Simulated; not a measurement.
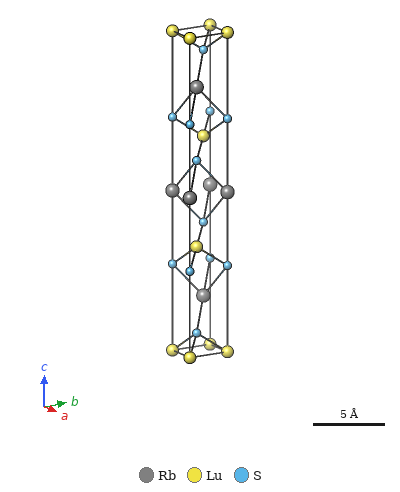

Fig. 1: The structure (ball-and-stick view of the cell 3 times as large as that of the calculation, set on its symmetry axes, seen slightly off an axis). Near neighbours in the crystal (not all of them lie inside the picture): Rb has 6 S at 3.30 Å; Lu has 6 S at 2.72 Å; S has 3 Lu at 2.72 Å and 3 Rb at 3.30 Å.

RbLuS2: single-point calculation

- system: RbLuS2 (R-3m, 4 atoms in the cell)
- method: DFT, PBE, plane waves, PAW, spin-polarised

The structure was built on a prototype by a generator; it need not be a known phase. Some settings of this run were made unusual or wrong on purpose.

Output:
```
Warning: where an SCF of this run starts from atoms to list the orders of its open shells, Rb (site 0, from 0) starts with 1.00 μB on its 5s shell, in the place of the 3.75 μB that the deck gives it: its open shells can hold no more by Hund's first rule. To start from spheres of the given moment, type scf.initial_density.shell_occupations: []
Warning: where an SCF of this run starts from atoms to list the orders of its open shells, Lu (site 1, from 0) starts with 0.04 μB on its 4f shell and 1.04 μB on its 5d shell, in the place of the 3.75 μB that the deck gives it: its open shells can hold no more by Hund's first rule. To start from spheres of the given moment, type scf.initial_density.shell_occupations: []
Warning: where an SCF of this run starts from atoms to list the orders of its open shells, S (sites 2, 3, from 0) starts with 2.00 μB on its 3p shell, in the place of the 3.75 μB that the deck gives it: its open shells can hold no more by Hund's first rule. To start from spheres of the given moment, type scf.initial_density.shell_occupations: []
basis.fft_grid_basis auto: the FFT boxes are laid along the combinations [[1, 0, -1], [0, 1, -1], [0, 0, 1]] of the cell's own vectors, 3.987, 3.987 and 7.968 Å long. The dense box has 27×27×54 points. Along the cell's own vectors, as sized, it would have 54×54×54, 4.00 times as many. Of the 12 symmetry operations that the crystal satisfies within crystal.symmetry.tolerance (time reversal apart; of a slab, those that keep its plane) the dense box along the cell's own vectors carries 12, and the one as laid loses 8 of those. basis.fft_grid_basis: typed keeps the cell's own vectors: state it where this run's energies or levels are differenced outside the engine with another run's, or held beside a run that keeps those vectors.
Engine: dft, aarch64-unknown-linux-gnu
Pseudopotentials: kind: paw
Pseudopotential: Rb, paw, valence charge 9, recommended cutoff 420 eV (normal), Rb.paw
Pseudopotential: Lu, paw, valence charge 25, recommended cutoff 420 eV (normal), Lu.paw
Pseudopotential: S, paw, valence charge 6, recommended cutoff 420 eV (normal), S.paw
Functional definition: PBE
  parameter kappa = 0.804
  parameter beta = 0.06672455060314922
  exchange = pbe_x(kappa = kappa, mu = beta*pi^2/3)
  correlation = pbe_c(beta = beta)
Crystal: 4 atoms, lattice volume = 105.010 Å³
Basis set: ecut = 420 eV, 2065 PW (Γ), FFT grids on a1−a3, a2−a3, a3, exchange–correlation on 54×54×108 points (8 copies of the dense FFT grid, shifted against one another)
Bands: 37, of which v1, the nominal top of the filled ones, is band 23 counted from 1 (22 counted from 0)
Symmetry: 12 space group operations
Space group: R-3m (ITA 166), of the structure as read, at distance tolerance 4.7e-5 Å
Magnetic group: BNS 166.97 (UNI 1327), of the structure as read, at distance tolerance 4.7e-5 Å
k-points: 65 of 512
Non-local potential: Rb, projectors of the file, l = 0: 3, l = 1: 2, l = 2: 2
Non-local potential: Lu, projectors of the file, l = 0: 3, l = 1: 2, l = 2: 2, l = 3: 3
Non-local potential: S, projectors of the file, l = 0: 2, l = 1: 2, l = 2: 2
PAW form: soft (Blöchl's): semilocal exchange-correlation on the pseudo side does not see the compensation charge
PAW one-centre angular grid: Rb, 110 points (default); XC on 64 Gauss nodes
PAW one-centre angular grid: Lu, 590 points (default); XC on 64 Gauss nodes
PAW one-centre angular grid: S, 110 points (default); XC on 64 Gauss nodes
Initial density: superposition of atomic densities (chi_scale 0.1, normalization cell, long waves kept (reshape's long-wave potential 0.09 eV rms))
Starting moments: Σ|m| = 15 μB on 4 of 4 sites
Initial wavefunctions: pseudopotential atomic-orbital guess
Functional: x = pbe(κ = 0.804, μ = 0.2195149727645171), c = pbe(β = 0.06672455060314922)
SCF iter   1: F=—  HF=-19756.338665 eV  |F-HF|=—  |Δ(HF+E_count)|=         —  Δρ=1.56e-1 (↑6.55e-2 ↓1.56e-1)  dr2=2.98e1  dr2_m=9.07e0  M=15.000 μB ∫|m|=15.002 μB  β_m=0.30  ethr=3.10e-3  ⟨swp⟩=9.5  Hψ=25086  notcnv=0
Mixer restart at iter 1: flushing history
preconditioner: auto → Kerker (q_TF=auto, 2.378 Å⁻¹)  [metal: Δε(μ)=0.008 eV  Ē_g=11.444 eV  σ=0.050 eV  W_gap=0.09  n_scr=28 (ndim 8)  ℏωp=21.7 eV  f_vac=0.000  D(μ)=56.43/eV (n_scr^D=1708)]
spin=Collinear: Kerker preconditioning applied to the charge; magnetization (m = ρ↑ − ρ↓) channel mixes plain (no charge-response kernel on spin).
SCF iter   2: F=—  HF=-19812.199795 eV  |F-HF|=—  |Δ(HF+E_count)|=         —  Δρ=8.81e-2 (↑5.94e-2 ↓8.81e-2)  dr2=4.99e0  dr2_m=3.93e0  M=0.000 μB ∫|m|=0.387 μB  β_m=0.30  ethr=3.10e-3  ⟨swp⟩=4.0  Hψ=14427  notcnv=0  defer=333
Mixer restart at iter 2: flushing history
preconditioner: auto → Resta (q_TF=auto, 2.378 Å⁻¹)  ε∞=3.3  [insulator: Δε(μ)=0.152 eV  Ē_g=14.366 eV  σ=0.050 eV  W_gap=0.97  n_scr=28 (ndim 8)  ℏωp=21.7 eV  f_vac=0.000  D(μ)=0.01/eV (n_scr^D=0)  ε∞_Penn≈3.3]
spin=Collinear: Resta preconditioning applied to the charge; magnetization (m = ρ↑ − ρ↓) channel mixes plain (no charge-response kernel on spin).
SCF iter   3: F=—  HF=-19809.032483 eV  |F-HF|=—  |Δ(HF+E_count)|=    3.17e0  Δρ=5.26e-2 (↑3.98e-2 ↓5.26e-2)  dr2=6.75e-1  dr2_m=1.90e0  M=0.000 μB ∫|m|=0.266 μB  β_m=0.36  ethr=3.10e-3  ⟨swp⟩=4.0  Hψ=14362  notcnv=0  defer=336
SCF iter   4: F=—  HF=-19810.101622 eV  |F-HF|=—  |Δ(HF+E_count)|=    1.07e0  Δρ=3.00e-2 (↑2.15e-2 ↓3.00e-2)  dr2=3.04e-1  dr2_m=5.85e-1  M=0.000 μB ∫|m|=0.175 μB  β_m=0.56  ethr=1.47e-3  ⟨swp⟩=2.8  Hψ=8225  notcnv=0  defer=361
SCF iter   5: F=—  HF=-19811.159464 eV  |F-HF|=—  |Δ(HF+E_count)|=    1.06e0  Δρ=3.34e-3 (↑3.34e-3 ↓2.74e-3)  dr2=7.18e-2  dr2_m=4.18e-4  M=0.000 μB ∫|m|=0.032 μB  β_m=0.78  ethr=6.60e-4  ⟨swp⟩=3.2  Hψ=10120  notcnv=0  defer=493
SCF iter   6: F=—  HF=-19811.179030 eV  |F-HF|=—  |Δ(HF+E_count)|=   1.96e-2  Δρ=8.27e-4 (↑7.44e-4 ↓8.27e-4)  dr2=4.43e-3  dr2_m=2.77e-5  M=0.000 μB ∫|m|=0.006 μB  β_m=0.80  ethr=1.56e-4  ⟨swp⟩=3.4  Hψ=10880  notcnv=0  defer=492
SCF iter   7: F=—  HF=-19811.180309 eV  |F-HF|=—  |Δ(HF+E_count)|=   1.28e-3  Δρ=3.93e-4 (↑3.16e-4 ↓3.93e-4)  dr2=6.17e-4  dr2_m=5.07e-6  M=0.000 μB ∫|m|=0.002 μB  β_m=0.90  ethr=9.62e-6  ⟨swp⟩=2.0  Hψ=8658  notcnv=0  defer=492
SCF iter   8: F=—  HF=-19811.181289 eV  |F-HF|=—  |Δ(HF+E_count)|=   9.80e-4  Δρ=1.09e-4 (↑9.88e-5 ↓1.09e-4)  dr2=9.21e-5  dr2_m=2.94e-7  M=0.000 μB ∫|m|=0.000 μB  β_m=0.93  ethr=1.34e-6  ⟨swp⟩=2.0  Hψ=7745  notcnv=0  defer=492
SCF iter   9: F=—  HF=-19811.181344 eV  |F-HF|=—  |Δ(HF+E_count)|=   5.54e-5  Δρ=3.44e-5 (↑3.44e-5 ↓3.35e-5)  dr2=5.91e-6  dr2_m=7.48e-9  M=0.000 μB ∫|m|=0.000 μB  β_m=0.96  ethr=2.00e-7  ⟨swp⟩=2.0  Hψ=7647  notcnv=0  defer=492
SCF iter  10: F=—  HF=-19811.181354 eV  |F-HF|=—  |Δ(HF+E_count)|=   9.57e-6  Δρ=1.10e-5 (↑1.10e-5 ↓1.02e-5)  dr2=5.35e-7  dr2_m=3.44e-9  M=0.000 μB ∫|m|=0.000 μB  β_m=0.98  ethr=1.29e-8  ⟨swp⟩=2.0  Hψ=7743  notcnv=0  defer=492
SCF iter  11: F=—  HF=-19811.181355 eV  |F-HF|=—  |Δ(HF+E_count)|=   1.01e-6  Δρ=2.45e-6 (↑2.26e-6 ↓2.45e-6)  dr2=3.05e-8  dr2_m=6.50e-10  M=0.000 μB ∫|m|=0.000 μB  β_m=0.93  ethr=1.16e-9  ⟨swp⟩=2.9  Hψ=8486  notcnv=0  defer=492
SCF iter  12: F=—  HF=-19811.181355 eV  |F-HF|=—  |Δ(HF+E_count)|=   7.02e-9  Δρ=1.72e-6 (↑1.72e-6 ↓1.57e-6)  dr2=1.14e-8  dr2_m=5.23e-11  M=0.000 μB ∫|m|=0.000 μB  β_m=0.96  ethr=6.63e-11  ⟨swp⟩=3.0  Hψ=9406  notcnv=0  defer=492
SCF iter  13: F=-19811.181355 eV  HF=-19811.181355 eV  |F-HF|=4.73e-10  |Δ(HF+E_count)|=   7.20e-9  Δρ=2.46e-7 (↑2.29e-7 ↓2.46e-7)  dr2=4.46e-10  dr2_m=1.66e-12  M=0.000 μB ∫|m|=0.000 μB  ethr=2.47e-11  ⟨swp⟩=3.1  Hψ=17959  notcnv=0
SCF 1 converged in 13 iterations: F = -19811.181355 eV  dr2 = 4.46e-10
  greatest PAW one-centre occupation: 0.998 electrons in one spin orbital (limit 2), on the Lu atom at site 1 (counted from 0), in its partial waves of l = 0
```

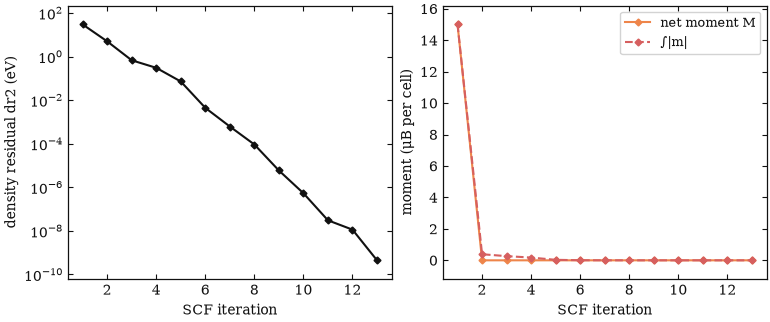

Fig. 2: Convergence of the self-consistent field: density residual dr2 and magnetic moment against the SCF iteration. The residual falls at every step. The net moment goes from 15.0 to 0.0 μB per cell, and ∫|m| falls to zero.

```
WARN: the starting moments were not kept: the SCF closed with an absolute magnetisation of 1.8e-6 μB, where they sum to 15 μB in size (4 sites). That is at most 0.1 of that sum. Measured as dr2_m measures the in/out step, that magnetisation stands 2.0e-13 eV from none, at or under the dr2_threshold of 1.0e-7 eV: it is no larger than a step whose dr2_m would equal this threshold. The system may hold no moment; this SCF shows only that its start led to no more than that. To try another start: raise the starting moments (crystal.atoms[].spin, magnetization.per_species, magnetization.initial_magnetization, or on a non-collinear deck that types none of these the spinor_matrix: blocks that start its atoms; where the total moment is fixed, keep their sum and leave initial_magnetization as it is; typed ones take the place of any that the run laid by itself, positive ones on a crystal's lanthanoids without a Hubbard term where scf.initial_density.shell_occupations: [] is typed) or, if the notice of its spin-set hold's release reads "site moments contracting" or "site moments show no strong build", lengthen the hold (scf.mixing.spin_hold: { on: { confirm: 4 } }). Each may lead to a state that holds a moment. A second SCF, from the converged charge density, with the starting moments and any scf.initial_density.shell_occupations laid on it anew, would have followed, and was not run: the deck does not ask for one (magnetization.retry_lost_moments is false, the default). To let it run, set magnetization.retry_lost_moments: true and run the deck again, where that key's refused combinations let it; where memory then withholds it, that run's warning says so.
SCF converged after 13 iterations
Magnetization: 0.0000 μB (23.0000 up, 23.0000 down)
Absolute magnetization: 0.0000 μB (∫|ρ↑−ρ↓|, with the PAW one-centre terms)
Spin contamination: 0.0000 ħ² per cell (⟨S²⟩ above its minimum at these occupations)
Per-site moments (μB) at R_I (Å): [(5.049160541420142e-9, 1.3617754753308773), (-1.7167405563354737e-7, 1.1217074606557649), (3.163384813937039e-7, 1.1217074606557649), (3.1633848150232726e-7, 1.1217074606557653)]
Free energy (F): -19811.181355 eV
Harris-Foulkes:  -19811.181355 eV  (|F-HF|=4.73e-10)
Internal energy: -19811.181355 eV  (E = F + TS)
E sigma→0 (E₀):  -19811.181355 eV
Fermi energy:    8.247490 eV
--- Per-component energies (eV) ---
  E_band       = -166.562228
  E_kinetic    = 826.699386
  E_local      = -9836.375998  (includes V_loc(G=0)·N_el)
  E_nonlocal   = 805.623163
  E_hartree    = 4151.832560
  E_xc         = -545.808014
  E_vxc        = -573.748220  (∫ρ·V_xc dr)
  E_paw        = -11192.061688  (= ΣΔE_a)
  E_vpaw       = 307.573317  (= ΣTr[D̂ρ^β])
  E_aug_tail   = 0.000032  (compensation charges beyond the density's cutoff)
  E_ewald      = -4021.090797
  E_smearing   = -0.000000  (= −TS)
  E_closure    = -0.000000  (closes the sum)
  Σ components = -19811.181355   (vs F -19811.181355, Δ=0.00e0)
--- Forces (eV/Å), atoms counted from 1 ---
  atom   1  Rb     0.00000000     0.00000000     0.00000000
  atom   2  Lu     0.00000000     0.00000000    -0.00000000
  atom   3  S      0.00000000    -0.00000000    -0.00790078
  atom   4  S      0.00000000     0.00000000     0.00790078
  max |Σ_I F_I| component: 7.89e-31 eV/Å
--- Stress (GPa, compression-positive) ---
        0.538118       0.000000       0.000000
        0.000000       0.538118       0.000000
        0.000000       0.000000       0.584307
  P = ⅓ Tr σ = 0.5535 GPa (5.535 kbar)
```

This output came from the following input.

The input:
```yaml
crystal:
  lattice:
    - [1.993398979651, 1.150889437538, 7.628718192639]
    - [-1.993398979651, 1.150889437538, 7.628718192639]
    - [8.485465760209e-33, -2.301778874973, 7.628718192655]
  atoms:
    - { symbol: Rb, position: [0.5, 0.5, 0.5] }
    - { symbol: Lu, position: [-3.140418033057e-19, -3.140418033057e-19, -3.140418033191e-19] }
    - { symbol: S, position: [0.2700688818567, 0.2700688818567, 0.2700688818567] }
    - { symbol: S, position: [0.7299311181433, 0.7299311181433, 0.7299311181433] }
basis:
  ecutwfc: 420
  ecutrho_ratio: 4
kpoints:
  mp_grid: { grid: [8, 8, 8] }
hamiltonian:
  xc: pbe
scf:
  occupations: { method: gaussian, width: 0.05 }
  max_iter: 100
output:
  forces: true
  stress: true
magnetization:
  spin_polarized: true
  initial_magnetization: 15
```

Command:
```bash
dft run input.yaml --threads 4 --pin off --max-ram 6144MiB --backend cpu --events-out ev --progress --plain --runs-dir out
```

Outcome:

```csv
quantity,value
outcome,converged
space group (tolerance 0.01 Å),R-3m (166)
electrons treated,46
free energy,−19811.1814 eV
Fermi energy,8.247 eV
net moment of the cell,0.00 μB
integrated absolute moment,0.00 μB
pressure,0.55 GPa
largest force (length of the vector),0.008 eV/Å
hardware,"4 threads of Arm Neoverse N1, 24 GiB of memory available, shared host"
wall time,20 s (CPU time 75 s)
peak memory,0.66 GiB
```

Notes:

A setting was made wrong on purpose: an impossible spin (`magnetization`). The run converged; whether the setting changed the result can't be told without a sound run beside it. The program warns: some starting moments were not kept.
